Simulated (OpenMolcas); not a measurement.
# Single-point calculation of C2H8N2 (part 1 of 3)

C2H8N2, SMILES CNNC, computed with CASSCF/ANO-S-VDZP (OpenMolcas 26.06).

The geometry comes from this level: GFN2-xTB.

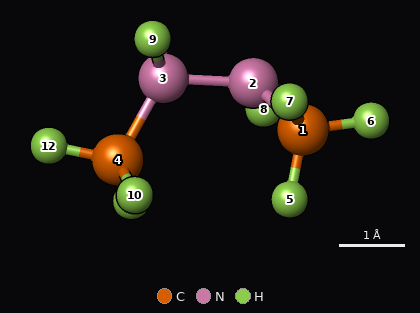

Fig. 1: The structure (ball-and-stick view, seen at a tilt; atoms are numbered from 1 in the order of the input). Bond lengths as drawn: C–H 1.09 to 1.10 Å, C–N 1.46 Å, H–N 1.02 Å and N–N 1.41 Å.

Key numbers

```tsv
quantity	value
outcome	converged
total energy	−189.342878 hartree
CASSCF energy	−189.342878 hartree
basis functions	96
hardware	1 thread of Arm Neoverse V1, 24 GiB of memory available, shared host
wall time	9.9 s
peak memory	0.37 GiB
```

The record of the run, not the program, notes: an active orbital turned away from the chosen space.

The input
```
>>> EXPORT MOLCAS_PRINT=2
&gateway
coord=coord.xyz
basis=ANO-S-MB
group=NoSym
&seward
&rasscf
fileorb=$CurrDir/step1.ScfOrb
spin=1
nactel=6 0 0
inactive=14
ras2=6
orblisting=Nothing
>>> COPY $Project.RunFile RUNFIL1
>>> COPY $Project.RasOrb INPORB
&gateway
coord=coord.xyz
basis=ANO-S-VDZP
group=NoSym
ricd
&seward
>>> COPY $Project.RunFile RUNFIL2
&expbas
&rasscf
fileorb=$Project.ExpOrb
spin=1
nactel=6 0 0
inactive=14
ras2=6
orblisting=Nothing
```

File coord.xyz
```
12

C     -1.110020     0.997050    -0.221620
N     -0.864130    -0.071800     0.736770
N      0.477080    -0.462720     0.923380
C      1.224170    -0.839550    -0.268640
H     -0.875310     0.742120    -1.263930
H     -2.163920     1.261090    -0.158000
H     -0.516310     1.865090     0.069560
H     -1.390760    -0.902780     0.477500
H      0.951060     0.295740     1.408280
H      1.392400    -0.021540    -0.982890
H      0.685090    -1.641470    -0.775170
H      2.190640    -1.221240     0.054750
```

Run as:
```bash
export MOLCAS_MEM=1860
pymolcas step2.inp > step2.log
```

The program's output
```
--- Start Module: gateway ---

                                              &GATEWAY

                       available to each process: 1.9 GB of memory, 1 thread

++    Symmetry information:
      ---------------------

                    Character Table for C1

                             E
                    a        1  x, y, xy, Rz, z, xz, Ry, yz, Rx, I
--

++    Basis set information:
      ----------------------

      Basis set label: C.ANO-S...2S1P.

      Electronic valence basis set:
      ------------------
      Associated Effective Charge   6.000000 au
      Associated Actual Charge      6.000000 au
      Nuclear Model: Point charge

      Shell  nPrim  nBasis  Cartesian Spherical Contaminant
         s      10       2        X
         p       6       1        X

      Basis set label: N.ANO-S...2S1P.

      Electronic valence basis set:
      ------------------
      Associated Effective Charge   7.000000 au
      Associated Actual Charge      7.000000 au
      Nuclear Model: Point charge

      Shell  nPrim  nBasis  Cartesian Spherical Contaminant
         s      10       2        X
         p       6       1        X

      Basis set label: C.ANO-S...2S1P.

      Electronic valence basis set:
      ------------------
      Associated Effective Charge   6.000000 au
      Associated Actual Charge      6.000000 au
      Nuclear Model: Point charge

      Shell  nPrim  nBasis  Cartesian Spherical Contaminant
         s      10       2        X
         p       6       1        X

      Basis set label: H.ANO-S...1S.

      Electronic valence basis set:
      ------------------
      Associated Effective Charge   1.000000 au
      Associated Actual Charge      1.000000 au
      Nuclear Model: Point charge

      Shell  nPrim  nBasis  Cartesian Spherical Contaminant
         s       7       1        X
--

++    Molecular structure info:
      -------------------------

                    ************************************************
                    **** Cartesian Coordinates / bohr, angstrom ****
                    ************************************************

     Center  Label                x              y              z                     x              y              z
        1      C1              -2.097634       1.884151      -0.418801             -1.110020       0.997050      -0.221620
        2      N2              -1.632969      -0.135682       1.392294             -0.864130      -0.071800       0.736770
        3      N3               0.901551      -0.874414       1.744935              0.477080      -0.462720       0.923380
        4      C4               2.313346      -1.586520      -0.507656              1.224170      -0.839550      -0.268640
        5      H5              -1.654096       1.402404      -2.388482             -0.875310       0.742120      -1.263930
        6      H6              -4.089216       2.383115      -0.298577             -2.163920       1.261090      -0.158000
        7      H7              -0.975684       3.524509       0.131449             -0.516310       1.865090       0.069560
        8      H8              -2.628156      -1.706007       0.902344             -1.390760      -0.902780       0.477500
        9      H9               1.797243       0.558868       2.661264              0.951060       0.295740       1.408280
       10      H10              2.631255      -0.040705      -1.857393              1.392400      -0.021540      -0.982890
       11      H11              1.294632      -3.101929      -1.464859              0.685090      -1.641470      -0.775170
       12      H12              4.139710      -2.307809       0.103463              2.190640      -1.221240       0.054750

                    ***************************************
                    *    InterNuclear Distances / bohr    *
                    ***************************************

               1 C1            2 N2            3 N3            4 C4            5 H5            6 H6
    1 C1       0.000000
    2 N2       2.752400        0.000000
    3 N3       4.613734        2.663432        0.000000
    4 C4       5.613394        4.613907        2.752168        0.000000
    5 H5       2.075680        4.081717        5.366597        5.311475        0.000000
    6 H6       2.056652        3.903400        6.300412        7.536213        3.355489        0.000000
    7 H7       2.062115        3.926672        5.047561        6.111366        3.363574        3.343917
    8 H8       3.862139        1.922594        3.722947        5.140118        4.630393        4.505311
    9 H9       5.139381        3.722773        1.922555        3.861489        6.174400        6.836588
   10 H10      5.304432        5.362190        4.082122        2.076632        4.552894        7.312287
   11 H11      6.120678        5.052998        3.926718        2.061669        5.462334        7.773786
   12 H12      7.533243        6.301035        3.903169        2.056533        7.317353        9.480592

               7 H7            8 H8            9 H9           10 H10          11 H11          12 H12
    7 H7       0.000000
    8 H8       5.539245        0.000000
    9 H9       4.783735        5.273292        0.000000
   10 H10      5.447592        6.168531        4.633931        0.000000
   11 H11      7.184165        4.789626        5.538857        3.363292        0.000000
   12 H12      7.757833        6.841372        4.499704        3.355615        3.344357        0.000000

                    *******************************************
                    *    InterNuclear Distances / angstrom    *
                    *******************************************

               1 C1            2 N2            3 N3            4 C4            5 H5            6 H6
    1 C1       0.000000
    2 N2       1.456507        0.000000
    3 N3       2.441483        1.409428        0.000000
    4 C4       2.970480        2.441575        1.456385        0.000000
    5 H5       1.098403        2.159952        2.839881        2.810711        0.000000
    6 H6       1.088334        2.065590        3.334034        3.987992        1.775648        0.000000
    7 H7       1.091224        2.077905        2.671054        3.233996        1.779926        1.769525
    8 H8       2.043756        1.017393        1.970098        2.720033        2.450299        2.384108
    9 H9       2.719643        1.970007        1.017372        2.043412        3.267352        3.617766
   10 H10      2.806985        2.837549        2.160166        1.098906        2.409288        3.869495
   11 H11      3.238923        2.673931        2.077930        1.090988        2.890542        4.113710
   12 H12      3.986420        3.334364        2.065468        1.088270        3.872176        5.016913

               7 H7            8 H8            9 H9           10 H10          11 H11          12 H12
    7 H7       0.000000
    8 H8       2.931242        0.000000
    9 H9       2.531443        2.790506        0.000000
   10 H10      2.882741        3.264246        2.452171        0.000000
   11 H11      3.801696        2.534561        2.931037        1.779778        0.000000
   12 H12      4.105269        3.620298        2.381141        1.775715        1.769757        0.000000

                    **************************************
                    *    Valence Bond Angles / degree    *
                    **************************************
                          Atom centers                 Phi
                      2 N2       1 C1       5 H5       114.71
                      2 N2       1 C1       6 H6       107.64
                      2 N2       1 C1       7 H7       108.44
                      5 H5       1 C1       6 H6       108.58
                      5 H5       1 C1       7 H7       108.76
                      6 H6       1 C1       7 H7       108.56
                      1 C1       2 N2       3 N3       116.83
                      1 C1       2 N2       8 H8       110.14
                      3 N3       2 N2       8 H8       107.44
                      2 N2       3 N3       4 C4       116.84
                      2 N2       3 N3       9 H9       107.44
                      4 C4       3 N3       9 H9       110.12
                      3 N3       4 C4      10 H10      114.70
                      3 N3       4 C4      11 H11      108.46
                      3 N3       4 C4      12 H12      107.64
                     10 H10      4 C4      11 H11      108.73
                     10 H10      4 C4      12 H12      108.56
                     11 H11      4 C4      12 H12      108.60

           ***************************************************************
           *              Valence Dihedral Angles / degree               *
           ***************************************************************
                    Atom centers                       Phi1     Phi2     Theta
           5 H5       1 C1       2 N2       8 H8        114.71   110.14   -56.98
           6 H6       1 C1       2 N2       8 H8        107.64   110.14    63.98
           7 H7       1 C1       2 N2       8 H8        108.44   110.14  -178.76
           3 N3       2 N2       1 C1       5 H5        116.83   114.71    65.92
           3 N3       2 N2       1 C1       6 H6        116.83   107.64  -173.12
           3 N3       2 N2       1 C1       7 H7        116.83   108.44   -55.85
           1 C1       2 N2       3 N3       4 C4        116.83   116.84   -54.19
           1 C1       2 N2       3 N3       9 H9        116.83   107.44    70.08
           8 H8       2 N2       3 N3       9 H9        107.44   107.44  -165.63
           4 C4       3 N3       2 N2       8 H8        116.84   107.44    70.10
           2 N2       3 N3       4 C4      10 H10       116.84   114.70    65.55
           2 N2       3 N3       4 C4      11 H11       116.84   108.46   -56.20
           2 N2       3 N3       4 C4      12 H12       116.84   107.64  -173.53
           9 H9       3 N3       4 C4      10 H10       110.12   114.70   -57.35
           9 H9       3 N3       4 C4      11 H11       110.12   108.46  -179.09
           9 H9       3 N3       4 C4      12 H12       110.12   107.64    63.58
--

            Nuclear Potential Energy            137.06886970 au

--- Stop Module: gateway /rc=_RC_ALL_IS_WELL_ ---

--- Start Module: seward ---

                                              &SEWARD

                       available to each process: 1.9 GB of memory, 1 thread

               SEWARD will generate:
                  Multipole Moment integrals up to order  2
                  Kinetic Energy integrals
                  Nuclear Attraction integrals (point charge)
                  One-Electron Hamiltonian integrals
                  Velocity integrals
                  Orbital angular momentum around ( -0.1188  -0.1641   0.5092 )
                  Velocity quadrupole around ( -0.1188  -0.1641   0.5092 )
                  Two-Electron Repulsion integrals

                   Integrals are discarded if absolute value <: 1.00E-14
                   Integral cutoff threshold is set to       <: 1.00E-16

            Nuclear Potential Energy            137.06886970 au

      Basis set specifications :
      Symmetry species         a
      Basis functions           28

--- Stop Module: seward /rc=_RC_ALL_IS_WELL_ ---
--- Module seward spent 1 second ---

--- Start Module: rasscf ---

                                              &RASSCF

                       available to each process: 1.9 GB of memory, 1 thread

      Header of the ONEINT file:
      --------------------------

      OrdInt status: non-squared

      Cartesian coordinates in angstrom:
      -----------------------------------------------------
      No.  Label        X            Y            Z
      -----------------------------------------------------
       1   C1        -1.11002000   0.99705000  -0.22162000
       2   N2        -0.86413000  -0.07180000   0.73677000
       3   N3         0.47708000  -0.46272000   0.92338000
       4   C4         1.22417000  -0.83955000  -0.26864000
       5   H5        -0.87531000   0.74212000  -1.26393000
       6   H6        -2.16392000   1.26109000  -0.15800000
       7   H7        -0.51631000   1.86509000   0.06956000
       8   H8        -1.39076000  -0.90278000   0.47750000
       9   H9         0.95106000   0.29574000   1.40828000
      10   H10        1.39240000  -0.02154000  -0.98289000
      11   H11        0.68509000  -1.64147000  -0.77517000
      12   H12        2.19064000  -1.22124000   0.05475000
      -----------------------------------------------------
      Nuclear repulsion energy =  137.06886970

++    Wave function specifications:
      -----------------------------

      Number of closed shell electrons          28
      Number of electrons in active shells       6
      Max number of holes in RAS1 space          0
      Max nr of electrons in RAS3 space          0
      Number of inactive orbitals               14
      Number of active orbitals                  6
      Number of secondary orbitals               8
      Spin quantum number                      0.0
      State symmetry                             1
--

++    Orbital specifications:
      -----------------------

      Symmetry species                           1
                                                 a
      Frozen orbitals                            0
      Inactive orbitals                         14
      Active orbitals                            6
      RAS1 orbitals                              0
      RAS2 orbitals                              6
      RAS3 orbitals                              0
      Secondary orbitals                         8
      Deleted orbitals                           0
      Number of basis functions                 28
--

++    CI expansion specifications:
      ----------------------------

      Number of CSFs                           175
      Number of spin combinations              210
      Number of determinants                   400
      Number of root(s) required                 1
      Root chosen for geometry opt.              1
      CI root used                               1

      highest root included in the CI            1
      max. size of the explicit Hamiltonian    175
--

++    Optimization specifications:
      ----------------------------

      RASSCF algorithm: Conventional
      Maximum number of macro iterations       200
      Maximum number of SX iterations          100
      Threshold for RASSCF energy            1.000E-08
      Threshold for max MO rotation          1.000E-01
      Threshold for max BLB element          1.000E-04
      Level shift parameter                  5.000E-01
      Make Quasi-Newton update
--

      The MO-coefficients are taken from the file:
      step1.ScfOrb
      Title: SCF orbitals

      Total molecular charge    0.00
```
